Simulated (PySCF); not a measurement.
**NaLi⁻: the SCF solver's settings**

Aim: find out which solver settings change the answer for NaLi⁻.

Method: each script names its method and basis; program: PySCF 2.14.0.

4 further runs of the same task are left out: 4 that didn't finish.

### 1 Starting geometry

NaLi⁻: 2 atoms, charge -1, spin multiplicity 2.

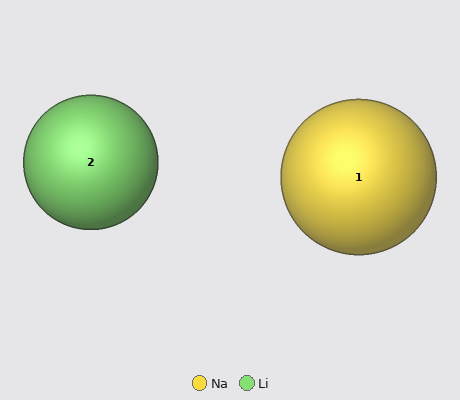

The starting geometry (sodium yellow, lithium green); atoms are numbered from 1 in the order of the file.

### 2 The base run

Input file input.py:

```python
from pyscf import gto, scf

mol = gto.M(
    atom='Na 0 0 0; Li 0 0 2.96',
    basis='pcseg-1',
    charge=-1,
    spin=1,
    verbose=4,
)
mf = scf.UHF(mol)
mf.kernel()
mf.dip_moment()
print('orbital energies (hartree):', [e[max(0, n-3):n+3].round(4) for e, n in zip(mf.mo_energy, mol.nelec)])
```

Started as:

```bash
$ OMP_NUM_THREADS=1 python input.py
```

The log of this run is left out.

Base result: E(SCF) = -169.267240 Eh, 12 cycles, ⟨S²⟩ = 1.091.

⟨S²⟩ = 1.09 against 0.75 for a pure state: the determinant is spin-contaminated. The bond length is a typed value, not an optimised one. The dipole of an ion depends on the origin.

### 3 Initial guess hcore

Run 1 changes initial guess: minao → hcore.

input.py, as its differences from that of step 2:

```diff
@@ -10,2 +10,3 @@
 mf = scf.UHF(mol)
+mf.init_guess = 'hcore'
 mf.kernel()
```

Started as:

```bash
$ OMP_NUM_THREADS=1 python input.py
```

The program printed:

```text
PySCF version 2.14.0

[INPUT] verbose = 4
[INPUT] num. atoms = 2
[INPUT] num. electrons = 15
[INPUT] charge = -1
[INPUT] spin (= nelec alpha-beta = 2S) = 1
[INPUT] symmetry False subgroup None
[INPUT] Mole.unit = angstrom
[INPUT] Symbol           X                Y                Z      unit          X                Y                Z       unit  Magmom
[INPUT]  1 Na     0.000000000000   0.000000000000   0.000000000000 AA    0.000000000000   0.000000000000   0.000000000000 Bohr   0.0
[INPUT]  2 Li     0.000000000000   0.000000000000   2.960000000000 AA    0.000000000000   0.000000000000   5.593589328713 Bohr   0.0

nuclear repulsion = 5.89961079741892
number of shells = 4
number of NR pGTOs = 50
number of NR cGTOs = 19
basis = pcseg-1
ecp = {}

******** <class 'pyscf.scf.uhf.UHF'> ********
method = UHF
initial guess = hcore
damping factor = 0
level_shift factor = 0
DIIS = <class 'pyscf.scf.diis.CDIIS'>
diis_start_cycle = 1
diis_space = 8
diis_damp = 0
SCF conv_tol = 1e-09
SCF conv_tol_grad = None
SCF max_cycles = 50
direct_scf = True
direct_scf_tol = 1e-13
number electrons alpha = 8  beta = 7
Set gradient conv threshold to 3.16228e-05
Initial guess from hcore.
[... the frontier-level lines of each cycle are left out ...]

init E= -168.683313084089
cycle= 1 E= -169.115297093166  delta_E= -0.432  |g|= 0.118  |ddm|= 6.35
cycle= 2 E= -169.200922259888  delta_E= -0.0856  |g|= 0.0945  |ddm|=  3.6
cycle= 3 E= -169.235065317683  delta_E= -0.0341  |g|= 0.0386  |ddm|= 0.991
cycle= 4 E= -169.246347916932  delta_E= -0.0113  |g|= 0.0259  |ddm|= 0.551
cycle= 5 E= -169.25758984018  delta_E= -0.0112  |g|= 0.0185  |ddm|= 0.597
cycle= 6 E= -169.265262682268  delta_E= -0.00767  |g|= 0.0101  |ddm|= 0.534
cycle= 7 E= -169.266336646786  delta_E= -0.00107  |g|= 0.00669  |ddm|= 0.195
cycle= 8 E= -169.267126037515  delta_E= -0.000789  |g|= 0.00326  |ddm|= 0.191
cycle= 9 E= -169.267178416452  delta_E= -5.24e-05  |g|= 0.00203  |ddm|= 0.113
cycle= 10 E= -169.267237571073  delta_E= -5.92e-05  |g|= 0.00045  |ddm|= 0.0481
cycle= 11 E= -169.267238420604  delta_E= -8.5e-07  |g|= 0.000287  |ddm|= 0.0193
cycle= 12 E= -169.267239528417  delta_E= -1.11e-06  |g|= 8.83e-05  |ddm|= 0.00914
cycle= 13 E= -169.26723961388  delta_E= -8.55e-08  |g|= 4.49e-05  |ddm|= 0.00198
cycle= 14 E= -169.26723963833  delta_E= -2.45e-08  |g|= 1.36e-05  |ddm|= 0.00101
cycle= 15 E= -169.267239640278  delta_E= -1.95e-09  |g|= 5.31e-06  |ddm|= 0.000377
cycle= 16 E= -169.267239640701  delta_E= -4.23e-10  |g|= 3.51e-07  |ddm|= 0.000155
Extra cycle  E= -169.267239640702  delta_E= -6.82e-13  |g|= 2.09e-07  |ddm|= 3.88e-06
converged SCF energy = -169.267239640702  <S^2> = 1.0908616  2S+1 = 2.3159116

WARN: System has nonzero charge -1; the dipole moment is origin-dependent.
Location of origin: [0. 0. 0.]

Dipole moment(X, Y, Z, Debye): -0.00000, -0.00000, -7.56828
orbital energies (hartree): [array([-1.3681, -0.0499, -0.0168,  0.1859,  0.1859,  0.2008]), array([-1.3682, -1.3682, -0.0607,  0.1556,  0.1936,  0.1936])]
```

Wall time 0.75 s (1 thread of Arm Neoverse V1, shared host).

This run: E(SCF) = -169.267240 Eh (no change), 16 cycles, ⟨S²⟩ = 1.091.

### 4 Initial guess chk

Run 2 changes initial guess: minao → chk.

input.py, as its differences from that of step 2:

```diff
@@ -10,2 +10,3 @@
 mf = scf.UHF(mol)
+mf.init_guess = 'chk'
 mf.kernel()
```

Started as:

```bash
$ OMP_NUM_THREADS=1 python input.py
```

The program printed:

```text
PySCF version 2.14.0

[INPUT] verbose = 4
[INPUT] num. atoms = 2
[INPUT] num. electrons = 15
[INPUT] charge = -1
[INPUT] spin (= nelec alpha-beta = 2S) = 1
[INPUT] symmetry False subgroup None
[INPUT] Mole.unit = angstrom
[INPUT] Symbol           X                Y                Z      unit          X                Y                Z       unit  Magmom
[INPUT]  1 Na     0.000000000000   0.000000000000   0.000000000000 AA    0.000000000000   0.000000000000   0.000000000000 Bohr   0.0
[INPUT]  2 Li     0.000000000000   0.000000000000   2.960000000000 AA    0.000000000000   0.000000000000   5.593589328713 Bohr   0.0

nuclear repulsion = 5.89961079741892
number of shells = 4
number of NR pGTOs = 50
number of NR cGTOs = 19
basis = pcseg-1
ecp = {}

******** <class 'pyscf.scf.uhf.UHF'> ********
method = UHF
initial guess = chk
damping factor = 0
level_shift factor = 0
DIIS = <class 'pyscf.scf.diis.CDIIS'>
diis_start_cycle = 1
diis_space = 8
diis_damp = 0
SCF conv_tol = 1e-09
SCF conv_tol_grad = None
SCF max_cycles = 50
direct_scf = True
direct_scf_tol = 1e-13
number electrons alpha = 8  beta = 7
Set gradient conv threshold to 3.16228e-05

init E= -169.193474958377
[... the frontier-level lines of each cycle are left out ...]

cycle= 1 E= -169.25138478727  delta_E= -0.0579  |g|= 0.0412  |ddm|= 1.91
cycle= 2 E= -169.259609654122  delta_E= -0.00822  |g|= 0.0201  |ddm|= 0.487
cycle= 3 E= -169.262763727481  delta_E= -0.00315  |g|= 0.0144  |ddm|= 0.165
cycle= 4 E= -169.2655733427  delta_E= -0.00281  |g|= 0.00947  |ddm|= 0.215
cycle= 5 E= -169.267183207416  delta_E= -0.00161  |g|= 0.00261  |ddm|= 0.264
cycle= 6 E= -169.267194134537  delta_E= -1.09e-05  |g|= 0.00171  |ddm|= 0.066
cycle= 7 E= -169.267235234723  delta_E= -4.11e-05  |g|= 0.000625  |ddm|= 0.0532
cycle= 8 E= -169.267239375076  delta_E= -4.14e-06  |g|= 0.000136  |ddm|= 0.0168
cycle= 9 E= -169.267239566218  delta_E= -1.91e-07  |g|= 7.37e-05  |ddm|= 0.00316
cycle= 10 E= -169.26723963528  delta_E= -6.91e-08  |g|= 2.1e-05  |ddm|= 0.00199
cycle= 11 E= -169.267239640153  delta_E= -4.87e-09  |g|= 6.62e-06  |ddm|= 0.000652
cycle= 12 E= -169.267239640699  delta_E= -5.45e-10  |g|= 5.61e-07  |ddm|= 0.000164
Extra cycle  E= -169.2672396407  delta_E= -1.79e-12  |g|= 3.49e-07  |ddm|= 1.23e-05
converged SCF energy = -169.2672396407  <S^2> = 1.0908624  2S+1 = 2.3159123

WARN: System has nonzero charge -1; the dipole moment is origin-dependent.
Location of origin: [0. 0. 0.]

Dipole moment(X, Y, Z, Debye):  0.00000, -0.00000, -7.56834
orbital energies (hartree): [array([-1.3681, -0.0499, -0.0168,  0.1859,  0.1859,  0.2008]), array([-1.3682, -1.3682, -0.0607,  0.1556,  0.1936,  0.1936])]
```

Run time: 0.71 s. Hardware: 1 thread of Arm Neoverse V1, shared host.

Outcome: E(SCF) = -169.267240 Eh (no change), 12 cycles, ⟨S²⟩ = 1.091.

### 5 Damping 0.95

Run 3 changes damping: none → 0.95.

input.py, as its differences from that of step 2:

```diff
@@ -10,2 +10,4 @@
 mf = scf.UHF(mol)
+mf.damp = 0.95
+mf.diis_start_cycle = 8
 mf.kernel()
```

Started as:

```bash
$ OMP_NUM_THREADS=1 python input.py
```

The program printed:

```text
PySCF version 2.14.0

[INPUT] verbose = 4
[INPUT] num. atoms = 2
[INPUT] num. electrons = 15
[INPUT] charge = -1
[INPUT] spin (= nelec alpha-beta = 2S) = 1
[INPUT] symmetry False subgroup None
[INPUT] Mole.unit = angstrom
[INPUT] Symbol           X                Y                Z      unit          X                Y                Z       unit  Magmom
[INPUT]  1 Na     0.000000000000   0.000000000000   0.000000000000 AA    0.000000000000   0.000000000000   0.000000000000 Bohr   0.0
[INPUT]  2 Li     0.000000000000   0.000000000000   2.960000000000 AA    0.000000000000   0.000000000000   5.593589328713 Bohr   0.0

nuclear repulsion = 5.89961079741892
number of shells = 4
number of NR pGTOs = 50
number of NR cGTOs = 19
basis = pcseg-1
ecp = {}

******** <class 'pyscf.scf.uhf.UHF'> ********
method = UHF
initial guess = minao
damping factor = 0.95
level_shift factor = 0
DIIS = <class 'pyscf.scf.diis.CDIIS'>
diis_start_cycle = 8
diis_space = 8
diis_damp = 0
SCF conv_tol = 1e-09
SCF conv_tol_grad = None
SCF max_cycles = 50
direct_scf = True
direct_scf_tol = 1e-13
number electrons alpha = 8  beta = 7
Set gradient conv threshold to 3.16228e-05
init E= -169.193474958377
[... the frontier-level lines of each cycle are left out ...]

cycle= 1 E= -169.25138478727  delta_E= -0.0579  |g|= 0.0412  |ddm|= 1.91
cycle= 2 E= -169.252058113448  delta_E= -0.000673  |g|= 0.0397  |ddm|= 0.0348
cycle= 3 E= -169.252679392258  delta_E= -0.000621  |g|= 0.0383  |ddm|= 0.0321
cycle= 4 E= -169.253254487719  delta_E= -0.000575  |g|= 0.0371  |ddm|= 0.0297
cycle= 5 E= -169.253788387739  delta_E= -0.000534  |g|= 0.0359  |ddm|= 0.0275
cycle= 6 E= -169.254285372779  delta_E= -0.000497  |g|= 0.0347  |ddm|= 0.0256
cycle= 7 E= -169.254749144728  delta_E= -0.000464  |g|= 0.0337  |ddm|= 0.0238
cycle= 8 E= -169.260542141783  delta_E= -0.00579  |g|= 0.0184  |ddm|= 0.355
cycle= 9 E= -169.262742256805  delta_E= -0.0022  |g|= 0.0146  |ddm|= 0.11
cycle= 10 E= -169.265656808238  delta_E= -0.00291  |g|= 0.00926  |ddm|= 0.21
cycle= 11 E= -169.267175525581  delta_E= -0.00152  |g|= 0.00256  |ddm|= 0.249
cycle= 12 E= -169.267218564471  delta_E= -4.3e-05  |g|= 0.0012  |ddm|= 0.048
cycle= 13 E= -169.267237416588  delta_E= -1.89e-05  |g|= 0.000448  |ddm|= 0.0357
cycle= 14 E= -169.267239133957  delta_E= -1.72e-06  |g|= 0.000186  |ddm|= 0.0142
cycle= 15 E= -169.267239547151  delta_E= -4.13e-07  |g|= 8.23e-05  |ddm|= 0.00496
cycle= 16 E= -169.267239636354  delta_E= -8.92e-08  |g|= 1.87e-05  |ddm|= 0.00244
cycle= 17 E= -169.267239640391  delta_E= -4.04e-09  |g|= 5.11e-06  |ddm|= 0.000456
cycle= 18 E= -169.267239640694  delta_E= -3.03e-10  |g|= 8.59e-07  |ddm|= 0.000142
Extra cycle  E= -169.267239640698  delta_E= -4.15e-12  |g|= 5.5e-07  |ddm|= 1.14e-05
converged SCF energy = -169.267239640698  <S^2> = 1.0908712  2S+1 = 2.3159199

WARN: System has nonzero charge -1; the dipole moment is origin-dependent.
Location of origin: [0. 0. 0.]

Dipole moment(X, Y, Z, Debye): -0.00000, -0.00000, -7.56834
orbital energies (hartree): [array([-1.3681, -0.0499, -0.0168,  0.1859,  0.1859,  0.2008]), array([-1.3682, -1.3682, -0.0607,  0.1556,  0.1936,  0.1936])]
```

It took 0.75 s on 1 thread of Arm Neoverse V1, shared host.

Result: E(SCF) = -169.267240 Eh (no change), 18 cycles, ⟨S²⟩ = 1.091.

The script also starts DIIS later, which adds to the count of cycles.

### 6 Second-order solver on

Run 4 changes second-order solver: off → on.

input.py, as its differences from that of step 2:

```diff
@@ -10,2 +10,3 @@
 mf = scf.UHF(mol)
+mf = mf.newton()
 mf.kernel()
```

Started as:

```bash
$ OMP_NUM_THREADS=1 python input.py
```

The program printed:

```text
PySCF version 2.14.0

[INPUT] verbose = 4
[INPUT] num. atoms = 2
[INPUT] num. electrons = 15
[INPUT] charge = -1
[INPUT] spin (= nelec alpha-beta = 2S) = 1
[INPUT] symmetry False subgroup None
[INPUT] Mole.unit = angstrom
[INPUT] Symbol           X                Y                Z      unit          X                Y                Z       unit  Magmom
[INPUT]  1 Na     0.000000000000   0.000000000000   0.000000000000 AA    0.000000000000   0.000000000000   0.000000000000 Bohr   0.0
[INPUT]  2 Li     0.000000000000   0.000000000000   2.960000000000 AA    0.000000000000   0.000000000000   5.593589328713 Bohr   0.0

nuclear repulsion = 5.89961079741892
number of shells = 4
number of NR pGTOs = 50
number of NR cGTOs = 19
basis = pcseg-1
ecp = {}

******** <class 'pyscf.soscf.newton_ah.SecondOrderUHF'> ********
method = SecondOrderUHF
initial guess = minao
damping factor = 0
level_shift factor = 0
DIIS = <class 'pyscf.scf.diis.CDIIS'>
diis_start_cycle = 1
diis_space = 8
diis_damp = 0
SCF conv_tol = 1e-09
SCF conv_tol_grad = None
SCF max_cycles = 50
direct_scf = True
direct_scf_tol = 1e-13
number electrons alpha = 8  beta = 7
******** <class 'pyscf.scf.uhf.UHF'> Newton solver flags ********
SCF tol = 1e-09
conv_tol_grad = None
max. SCF cycles = 50
direct_scf = True
direct_scf_tol = 1e-13
max_cycle_inner = 12
max_stepsize = 0.05
ah_start_tol = 1e+09
ah_level_shift = 0
ah_conv_tol = 1e-12
ah_lindep = 1e-14
ah_start_cycle = 1
ah_max_cycle = 40
ah_grad_trust_region = 2.5
kf_interval = 4
kf_trust_region = 5
canonicalization = True
Set conv_tol_grad to 3.16228e-05
[... the frontier-level lines of each cycle are left out ...]

Initial guess E= -169.25138478727  |g|= 0.0411513
macro= 0  E= -169.26653414523  delta_E= -0.0151494  |g|= 0.0122417  4 KF 24 JK
macro= 1  E= -169.267238455963  delta_E= -0.000704311  |g|= 0.00220653  3 KF 10 JK
macro= 2  E= -169.267239640631  delta_E= -1.18467e-06  |g|= 3.27619e-05  2 KF 7 JK
macro= 3  E= -169.26723964063  delta_E= 2.27374e-13  |g|= 7.92101e-06  1 KF 2 JK
Canonicalize SCF orbitals
macro X = 4  E=-169.26723964063  |g|= 7.92101e-06  total 11 KF 48 JK
converged SCF energy = -169.26723964063  <S^2> = 1.090843  2S+1 = 2.3158955

WARN: System has nonzero charge -1; the dipole moment is origin-dependent.
Location of origin: [0. 0. 0.]

Dipole moment(X, Y, Z, Debye): -0.00000, -0.00000, -7.56831
orbital energies (hartree): [array([-1.3681, -0.0499, -0.0168,  0.1859,  0.1859,  0.2008]), array([-1.3682, -1.3682, -0.0607,  0.1556,  0.1936,  0.1936])]
```

It took 0.9 s on 1 thread of Arm Neoverse V1, shared host.

Outcome: E(SCF) = -169.267240 Eh (no change), 4 macro-iterations, ⟨S²⟩ = 1.091.

### 7 Side by side

```csv
run,E(SCF) (hartree),from base (eV),cycles,"gap, α spin (eV)"
base,-169.267240,0,12,5.52
initial guess hcore,-169.267240,0.0000,16,5.52
initial guess chk,-169.267240,0.0000,12,5.52
damping 0.95,-169.267240,0.0000,18,5.52
second-order solver on,-169.267240,0.0000,4 macro,5.52
```

Wall time on 1 thread of Arm Neoverse V1, shared host, start-up included: base 0.8 s; initial guess hcore 0.75 s; initial guess chk 0.71 s; damping 0.95 0.75 s; second-order solver on 0.9 s.

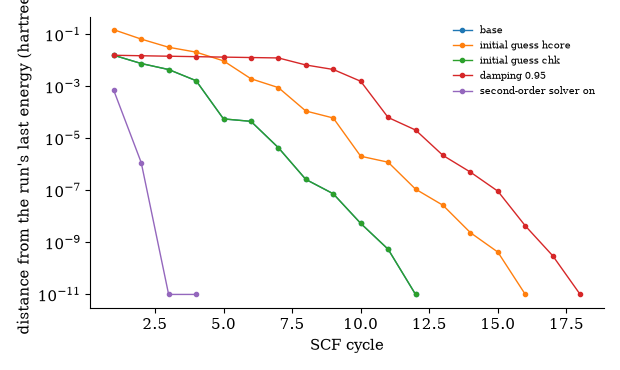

Convergence of the SCF energy, run by run.

What this shows: No change of the SCF energy comes from initial guess hcore or initial guess chk or damping 0.95 or second-order solver on. PySCF falls back to minao for a guess that it doesn't know or can't read, so that run repeats the base. The base needs 12 cycles and the run with damping 0.95 needs 18.
